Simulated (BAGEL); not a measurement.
# C3H4F2 (SMILES C/C(F)=C/F): a chain of runs

Aim: a single-point energy (HF/def2-SVP), then the energy (NEVPT2(2,2)/def2-SVP) of C3H4F2. 

The calculation is run with BAGEL 1.2.2.

1 further run of the same task is left out (set aside as unsound or not needed).

## (1) The molecule

C3H4F2 has 9 atoms, charge 0, and is taken as a singlet. As SMILES, `C/C(F)=C/F`. Geometry: relaxed at PBE0-D4/def2-TZVP.

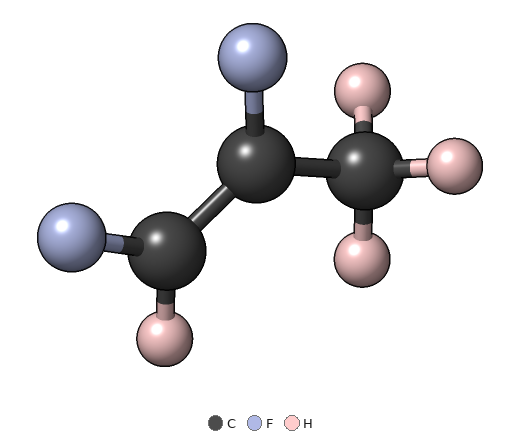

Viewed from a chosen angle; carbon dark grey, fluorine light blue, hydrogen pink.

## (2) The energy at HF/def2-SVP (density fitting with svp-jkfit) (run 1)

Input file calc.json:

```json
{ "bagel": [

{
  "title": "molecule",
  "basis": "svp",
  "df_basis": "svp-jkfit",
  "geometry": [
    { "atom": "C", "xyz": [  1.44749053, -1.01756650,  1.28268373 ] },
    { "atom": "C", "xyz": [  0.22449946,  0.57069729, -0.66140414 ] },
    { "atom": "F", "xyz": [  1.84002633,  1.81810550, -2.15825621 ] },
    { "atom": "C", "xyz": [ -2.23913649,  0.83223539, -1.00741300 ] },
    { "atom": "F", "xyz": [ -3.19477099,  2.30830046, -2.81229042 ] },
    { "atom": "H", "xyz": [  2.65634833, -2.44071924,  0.39810293 ] },
    { "atom": "H", "xyz": [  2.63159292,  0.13781206,  2.52045434 ] },
    { "atom": "H", "xyz": [  0.03151874, -1.97622456,  2.43088133 ] },
    { "atom": "H", "xyz": [ -3.63583306, -0.12358809,  0.13738309 ] }
  ]
},
{
  "title": "hf"
},
{
  "title": "print",
  "file": "orbitals.molden",
  "orbitals": "true"
}

]}
```

Started as:

```sh
$ BAGEL_NUM_THREADS=1 BAGEL calc.json > calc.out
```

The log of the run:

```text
* using 1 threads per process

  ===============================================================
  ===============================================================

  *** Geometry ***

  { "atom" : "C", "xyz" : [      1.447491,     -1.017567,      1.282684 ] },
  { "atom" : "C", "xyz" : [      0.224499,      0.570697,     -0.661404 ] },
  { "atom" : "F", "xyz" : [      1.840026,      1.818105,     -2.158256 ] },
  { "atom" : "C", "xyz" : [     -2.239136,      0.832235,     -1.007413 ] },
  { "atom" : "F", "xyz" : [     -3.194771,      2.308300,     -2.812290 ] },
  { "atom" : "H", "xyz" : [      2.656348,     -2.440719,      0.398103 ] },
  { "atom" : "H", "xyz" : [      2.631593,      0.137812,      2.520454 ] },
  { "atom" : "H", "xyz" : [      0.031519,     -1.976225,      2.430881 ] },
  { "atom" : "H", "xyz" : [     -3.635833,     -0.123588,      0.137383 ] },

  Number of auxiliary basis functions:      451

  Since a DF basis is specified, we compute 2- and 3-index integrals:
    o Being stored without compression. Storage requirement is 0.029 GB

  Number of basis functions:       90
  Number of electrons      :       40

    * METHOD: MOLECULE                             0.23

  *** RHF ***

  === Nuclear Repulsion ===
   173.5645656815

      * DIIS with orbital gradients will be used.

  === RHF iteration (svp) ===
      0       -314.34774355          0.01570622           0.08
      1       -314.47946541          0.00876331           0.08
      2       -314.52063830          0.00175544           0.07
      3       -314.52273000          0.00041266           0.08
      4       -314.52284577          0.00009061           0.08
      5       -314.52285395          0.00003037           0.07
      6       -314.52285481          0.00001271           0.07
      7       -314.52285496          0.00000323           0.07
      8       -314.52285497          0.00000153           0.08
      9       -314.52285497          0.00000051           0.07
     10       -314.52285497          0.00000018           0.07
     11       -314.52285497          0.00000007           0.08
     12       -314.52285497          0.00000002           0.08
     13       -314.52285497          0.00000001           0.07
     14       -314.52285497          0.00000000           0.07
    * SCF iteration converged.

    * Permanent dipole moment:
           (    0.011399,     0.818321,    -0.994137) a.u.

    * METHOD: HF                                   1.29

    * METHOD: PRINT                                0.02

  ===============================================================
```

It took 1.7 s on 1 thread of Arm Neoverse V1, shared host; peak memory 0.15 GiB.

## (3) The energy at NEVPT2(2,2)/def2-SVP (density fitting with svp-jkfit) (run 2)

Input file input.json:

```json
{ "bagel" : [

{
  "title" : "molecule",
  "basis" : "svp",
  "df_basis" : "svp-jkfit",
  "angstrom" : "false",
  "geometry" : [
    { "atom" : "C", "xyz" : [  1.44749053, -1.01756650,  1.28268373 ] },
    { "atom" : "C", "xyz" : [  0.22449946,  0.57069729, -0.66140414 ] },
    { "atom" : "F", "xyz" : [  1.84002633,  1.81810550, -2.15825621 ] },
    { "atom" : "C", "xyz" : [ -2.23913649,  0.83223539, -1.00741300 ] },
    { "atom" : "F", "xyz" : [ -3.19477099,  2.30830046, -2.81229042 ] },
    { "atom" : "H", "xyz" : [  2.65634833, -2.44071924,  0.39810293 ] },
    { "atom" : "H", "xyz" : [  2.63159292,  0.13781206,  2.52045434 ] },
    { "atom" : "H", "xyz" : [  0.03151874, -1.97622456,  2.43088133 ] },
    { "atom" : "H", "xyz" : [ -3.63583306, -0.12358809,  0.13738309 ] }
  ]
},
{ "title" : "hf" },
{ "title" : "casscf", "nstate" : 1, "nact" : 2, "nclosed" : 19, "active" : [8, 27], "maxiter" : 200, "natocc" : "true" },
{ "title" : "nevpt2", "nstate" : 1, "nact" : 2, "nclosed" : 19, "active" : [8, 27], "maxiter" : 200, "natocc" : "true", "ncore" : 5 },
{ "title" : "print", "file" : "orbitals.molden", "orbitals" : "true" }

]}
```

Started as:

```sh
$ BAGEL_NUM_THREADS=1 BAGEL input.json > input.out
```

The log of the run:

```text
* using 1 threads per process

  ===============================================================
  ===============================================================

  *** Geometry ***

  { "atom" : "C", "xyz" : [      1.447491,     -1.017567,      1.282684 ] },
  { "atom" : "C", "xyz" : [      0.224499,      0.570697,     -0.661404 ] },
  { "atom" : "F", "xyz" : [      1.840026,      1.818105,     -2.158256 ] },
  { "atom" : "C", "xyz" : [     -2.239136,      0.832235,     -1.007413 ] },
  { "atom" : "F", "xyz" : [     -3.194771,      2.308300,     -2.812290 ] },
  { "atom" : "H", "xyz" : [      2.656348,     -2.440719,      0.398103 ] },
  { "atom" : "H", "xyz" : [      2.631593,      0.137812,      2.520454 ] },
  { "atom" : "H", "xyz" : [      0.031519,     -1.976225,      2.430881 ] },
  { "atom" : "H", "xyz" : [     -3.635833,     -0.123588,      0.137383 ] },

  Number of auxiliary basis functions:      451

  Since a DF basis is specified, we compute 2- and 3-index integrals:
    o Being stored without compression. Storage requirement is 0.029 GB

  Number of basis functions:       90
  Number of electrons      :       40

    * METHOD: MOLECULE                             0.24

  *** RHF ***

  === Nuclear Repulsion ===
   173.5645656815

      * DIIS with orbital gradients will be used.

  === RHF iteration (svp) ===
      0       -314.34774355          0.01570622           0.08
      1       -314.47946541          0.00876331           0.07
      2       -314.52063830          0.00175544           0.07
      3       -314.52273000          0.00041266           0.08
      4       -314.52284577          0.00009061           0.08
      5       -314.52285395          0.00003037           0.07
      6       -314.52285481          0.00001271           0.07
      7       -314.52285496          0.00000323           0.07
      8       -314.52285497          0.00000153           0.07
      9       -314.52285497          0.00000051           0.07
     10       -314.52285497          0.00000018           0.08
     11       -314.52285497          0.00000007           0.07
     12       -314.52285497          0.00000002           0.07
     13       -314.52285497          0.00000001           0.07
     14       -314.52285497          0.00000000           0.07
    * SCF iteration converged.

    * Permanent dipole moment:
           (    0.011399,     0.818321,    -0.994137) a.u.

    * METHOD: HF                                   1.29

  ---------------------------
      CASSCF calculation
  ---------------------------

    ==== Active orbitals : =====
         Orbital 8
         Orbital 27
    ============================

    * nstate   :      1
    * nclosed  :     19
    * nact     :      2
    * nvirt    :     69
  === CASSCF iteration (svp) ===

    * Using the second-order algorithm

      0  0      -314.52300438     3.08e-05      0.03

      1  0      -314.52429617     1.92e-04      0.29

      2  0      -314.53503612     6.28e-04      0.37

      3  0      -314.53690138     1.54e-04      0.45

      4  0      -314.53696132     1.45e-05      0.44

      5  0      -314.53696179     1.94e-06      0.46

      6  0      -314.53696179     3.31e-07      0.40

      7  0      -314.53696179     7.36e-08      0.40

      8  0      -314.53696179     1.76e-08      0.38

      9  0      -314.53696179     4.28e-09      0.34

    * Second-order optimization converged. *

     guess   0:   closed 1.                   open ..

  === FCI iteration ===

      0  0      -314.52274700     8.61e-02      0.00
      1  0      -314.53696008     7.15e-04      0.00
      2  0 *    -314.53696179     7.45e-16      0.00

     * ci vector, state   0, <S^2> = 0.0000
       2.     0.9966094573
       .2    -0.0822775162

    * METHOD: CASSCF                               3.72

    * freezing 5 orbitals

  === DF-NEVPT2 calculation ===

    * 3-index integral transformation done
    * assembly done

      NEVPT2 correlation energy:   -0.7481559394      0.28

          (+0)     -0.6650107330
          (+0)'    -0.0254648621
          (+1)     -0.0081105666
          (+1)'    -0.0000000000
          (+2)     -0.0002873066
          (-1)     -0.0414398171
          (-1)'     0.0000000000
          (-2)     -0.0078426540

      NEVPT2 total energy:       -315.2851177332

    * METHOD: NEVPT2                               0.46

    * METHOD: PRINT                                0.02

  ===============================================================
```

Wall time 6 s (1 thread of Arm Neoverse V1, shared host); peak memory 0.15 GiB.

## (4) Results

| quantity | value |
| --- | --- |
| run 1, HF/def2-SVP: total energy | -314.52285 Eh |
| run 1, HF/def2-SVP: dipole moment | 3.27 D |
| run 1, HF/def2-SVP: HOMO energy | -10.09 eV |
| run 1, HF/def2-SVP: LUMO energy | 4.70 eV |
| run 1, HF/def2-SVP: HOMO–LUMO gap | 14.79 eV |
| run 2, NEVPT2(2,2)/def2-SVP: total energy | -315.28512 Eh |
